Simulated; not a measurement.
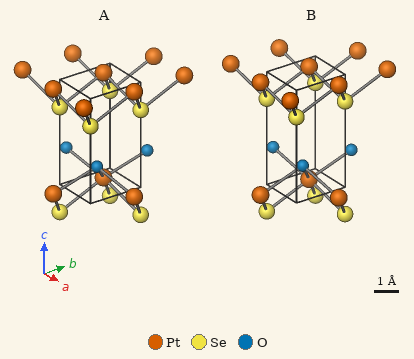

Two geometries of a crystal of PtSeO (a generated structure, set up in P3m1) (coarse preliminary run), drawn at one scale. One is the start of a relaxation, the other its converged end. The picture is a ball-and-stick view of the cell of the calculation, seen slightly off an axis.

Theory: DFT PBE, scalar-relativistic, plane waves, PAW. (plane-wave cutoff 420 eV; k-point mesh 6 × 6 × 4; occupations gaussian; smearing width 0.1 eV; no spin polarisation; cell and atoms relaxed; force threshold 0.05 eV/Å; at most 80 steps)

Q: Which of the two is the end point?

A: Structure A is the relaxed one. The energy falls by 112 meV per atom in 4 accepted moves (6 points after the start). The largest force component goes from 3.4 to 0.042 eV/Å. Pressure: 14.42 GPa at the start and 0.15 GPa at the end. The SCF was repeated twice at an unchanged geometry on a basis and grid sized afresh for the cell, which shifted the energy by 0.8 meV per atom at most. The Se atom moves most relative to the cell: 0.11 Å along −c. Largest moves by element: Se 0.11 Å, Pt 0.07 Å, O 0.04 Å. Cell: a = b 3.364 → 3.478 Å (+3.4 %), c 4.957 → 4.616 Å (−6.9 %). Volume −0.5 %. Some distances before and after: Pt–Se 2.294 → 2.403 Å, O–Pt 2.233 → 2.242 Å. Bond angles that change, for instance: Se–Pt–O 177.4° → 173.1°, O–Pt–O 97.8° → 101.7°, Pt–O–Pt 97.8° → 101.7°. The space group stays P3m1 (No. 156).

The PBE cell relaxation behind this (3 atoms in its input) needed 21 s on one thread (processor not recorded). The program was a development build.
